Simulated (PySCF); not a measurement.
## NMR shielding calculation, with input and output: C4H6PSi (charge −1)

- system: C4H6PSi, charge −1, SMILES [SiH3]c1cc[p-]c1
- method: GIAO wB97X-D/pcSseg-1 NMR shielding, non-relativistic, gas phase (PySCF 2.14.0)

The geometry comes from this level: GFN2-xTB. It belongs to a series of runs on one base structure; here: wB97X-D/pcSseg-1; level_shift 0.3. Figures and captions count atoms from 1; the log counts them from 0 in places.

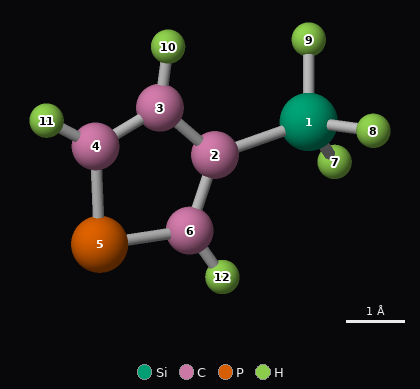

Figure 1. The structure (ball-and-stick view, seen at a tilt; atoms are numbered from 1 in the order of the input).

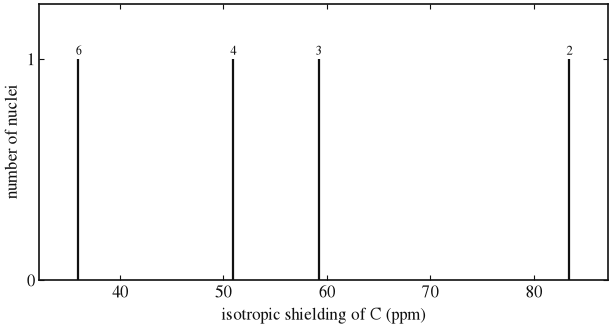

Figure 2. Isotropic shieldings of the carbon nuclei in this fixed geometry, labelled by atom number; shielding grows to the right, so chemical shift grows to the left. The least shielded is C6 (36.0 ppm), the most shielded C2 (83.4 ppm).

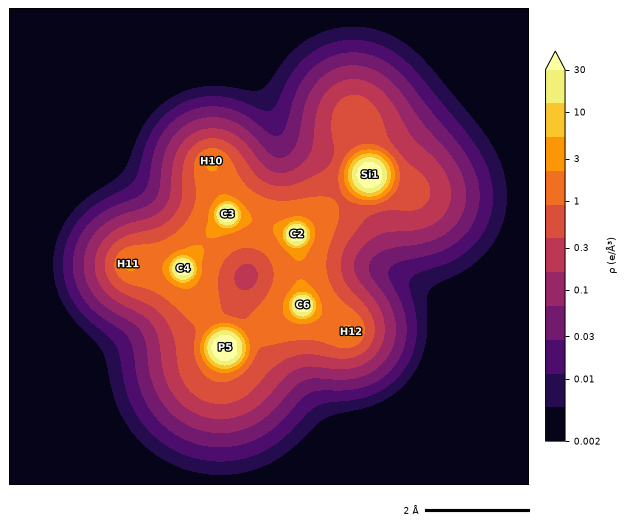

Figure 3. Total electron density on the plane of atoms C3, C2 and C6. Atoms in the plane: Si, C, P and H. C–C (1.37 Å): ρ at the midpoint is about 2.1 e/Å³.

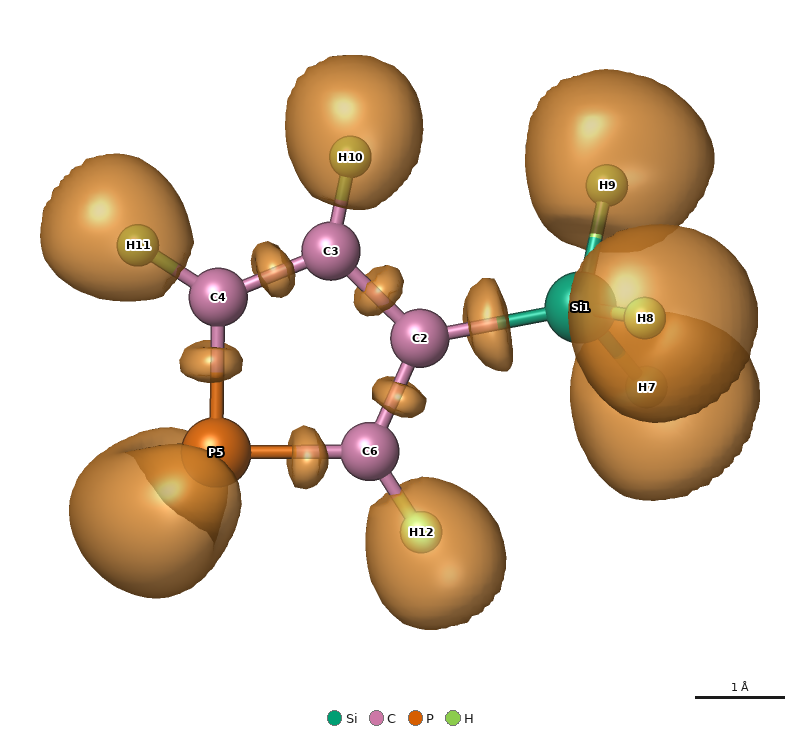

Figure 4. Isosurface of the ELF at 0.85 (orange), seen face on. Core shells and regions of very low density are left out. Values along the shortest contacts: C–C (1.37 Å): the ELF peaks at about 0.95 between the atoms (a covalent bond). C–P (1.73 Å): the ELF peaks at about 0.95 between the atoms (localised, shared-pair bonding).

The input that produced these results follows, with the program's output.

### Input
```
{"job": {"kind": "nmr", "xc": "wB97X-D", "basis": "pcSseg-1", "pop": false, "scf": {"level_shift": 0.3}}, "charge": -1, "multiplicity": 1}
Si    -1.905020     0.177065     0.019706
C     -0.088086    -0.131768     0.017075
C      0.898506     0.876223    -0.040349
C      2.177756     0.383735    -0.055387
P      2.231137    -1.366458    -0.003347
C      0.497666    -1.396471     0.037614
H     -2.669627    -0.785204     0.840669
H     -2.560271     0.124337    -1.311405
H     -2.251695     1.513314     0.548894
H      0.661572     1.934838    -0.066673
H      3.074031     0.990345    -0.091966
H     -0.064771    -2.320642     0.079142
```

The first line tells a small driver script what to run in PySCF; the rest is the geometry in Å.

Launched with:
```bash
OMP_NUM_THREADS=1 python <driver script> task.json out
```

### Log
```
final grid: 100920 points
cycle   1  E = -786.7292721012  dE =  9.257e-01  |g| = 3.800e-01  |ddm| = 3.319e+00
cycle   2  E = -786.7842707205  dE = -5.500e-02  |g| = 1.390e-01  |ddm| = 6.707e-01
cycle   3  E = -786.7907282941  dE = -6.458e-03  |g| = 4.695e-02  |ddm| = 2.139e-01
cycle   4  E = -786.7919200485  dE = -1.192e-03  |g| = 1.897e-02  |ddm| = 1.278e-01
cycle   5  E = -786.7922086164  dE = -2.886e-04  |g| = 9.484e-03  |ddm| = 6.649e-02
cycle   6  E = -786.7922827553  dE = -7.414e-05  |g| = 4.368e-03  |ddm| = 3.468e-02
cycle   7  E = -786.7923064060  dE = -2.365e-05  |g| = 2.196e-03  |ddm| = 2.156e-02
cycle   8  E = -786.7923132174  dE = -6.811e-06  |g| = 1.224e-03  |ddm| = 1.101e-02
cycle   9  E = -786.7923154418  dE = -2.224e-06  |g| = 6.544e-04  |ddm| = 6.079e-03
cycle  10  E = -786.7923161478  dE = -7.061e-07  |g| = 3.560e-04  |ddm| = 3.397e-03
cycle  11  E = -786.7923163556  dE = -2.077e-07  |g| = 1.914e-04  |ddm| = 1.834e-03
cycle  12  E = -786.7923164109  dE = -5.532e-08  |g| = 9.743e-05  |ddm| = 8.951e-04
cycle  13  E = -786.7923164249  dE = -1.402e-08  |g| = 4.697e-05  |ddm| = 4.452e-04
cycle  14  E = -786.7923164279  dE = -3.023e-09  |g| = 2.466e-05  |ddm| = 2.061e-04
cycle  15  E = -786.7923164287  dE = -7.428e-10  |g| = 1.287e-05  |ddm| = 1.023e-04
level shift removed, Fock matrix diagonalised once more
converged SCF energy = -786.7923164287

GIAO shielding tensors (ppm)
atom      isotropic    diamagn.    paramagn.     s11        s22        s33       span
  0 Si     441.541     880.405    -438.864    387.705    440.889    496.030    108.326
  1 C       83.418     255.046    -171.628      7.403     73.192    169.659    162.256
  2 C       59.260     251.530    -192.269    -31.420     63.658    145.543    176.962
  3 C       50.979     260.350    -209.371    -68.746     64.999    156.686    225.432
  4 P      206.767     968.915    -762.148     78.575    127.133    414.594    336.018
  5 C       36.035     256.704    -220.669   -104.164     58.068    154.202    258.366
  6 H       27.463      29.939      -2.476     23.827     26.229     32.334      8.506
  7 H       27.298      29.660      -2.362     24.396     24.588     32.910      8.514
  8 H       27.472      30.119      -2.648     23.599     26.426     32.390      8.792
  9 H       24.940      33.154      -8.214     21.619     25.606     27.594      5.975
 10 H       24.886      32.020      -7.134     23.552     23.971     27.134      3.582
 11 H       24.360      32.696      -8.336     22.296     22.879     27.904      5.608
```

### Results in brief

| quantity | value |
| --- | --- |
| outcome | converged |
| total energy | −786.792316 hartree |
| HOMO | −2.46 eV |
| LUMO | 6.46 eV |
| isotropic shielding, Si | 441.5 ppm |
| isotropic shielding, C | 36.0 to 83.4 ppm |
| isotropic shielding, P | 206.8 ppm |
| isotropic shielding, H | 24.4 to 27.5 ppm |
| hardware | 1 CPU thread, shared host |
| wall time | 22 s |
| peak memory | 0.76 GiB |

### Notes

Settings chosen away from the usual ones: wB97X-D/pcSseg-1; level_shift 0.3.

Hardware used: one thread of Arm Neoverse V2. The machine was shared with other jobs.
